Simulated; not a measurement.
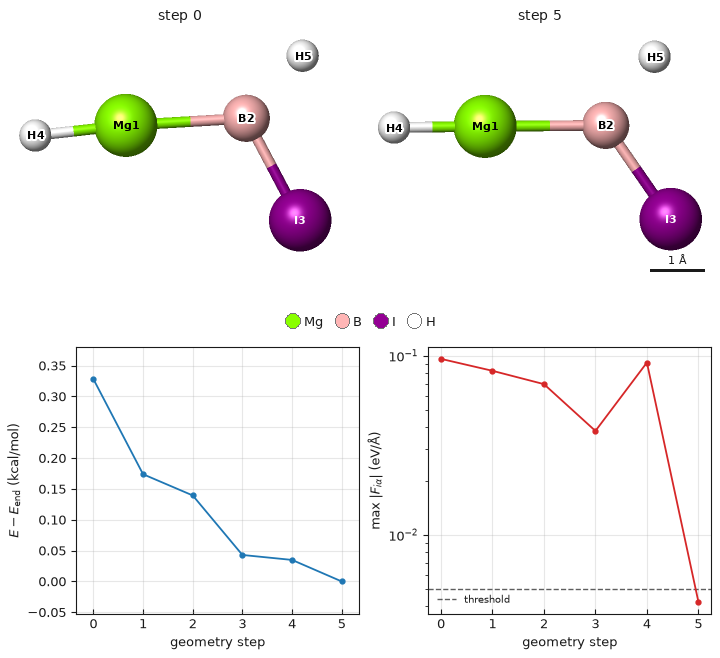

First and last geometry of a constrained relaxation of MgBH$_{2}$I, with the history of the run. A ball-and-stick model, seen face on.

Method: RKS PBE0-D4/def2-TZVP.

Input
```yaml
crystal:
  periodic: [false, false, false]
  atoms:
    - {symbol: Mg, position_ang: [-1.073045, 0.677050, -0.559746]}
    - {symbol: B, position_ang: [0.489853, -0.754447, 0.233356]}
    - {symbol: I, position_ang: [2.153565, 0.195395, 1.200855]}
    - {symbol: H, position_ang: [-2.202465, 1.824335, -1.126557]}
    - {symbol: H, position_ang: [0.677203, -2.319077, 0.258034]}
basis:
  gaussian: {orbitals: def2-TZVP}
hamiltonian: {xc: pbe0, dispersion: d4}
relax: {f_tol: 0.005, max_steps: 200, constraints: [{distance: [1, 4]}]}
```

Read the history and describe the run.

It converged. The atom that moves furthest after the best rigid fit is I3 (0.20 Å). By element the largest moves are I 0.20 Å, H 0.15 Å, B 0.13 Å, Mg 0.02 Å. Some distances before and after: B2–I3 2.146 → 2.124 Å. Among the angles between lasting bonds that change: Mg1–B2–I3 114.4° → 124.2°, B2–Mg1–H4 177.0° → 179.7°. Over 5 geometry steps the energy falls by 0.33 kcal/mol. Largest force component: 0.096 eV/Å at the start, 0.0042 eV/Å at the end.

The run behind this (5 atoms in its input) needed 23 s of wall time on 2 threads (processor not recorded). The program was a development build.
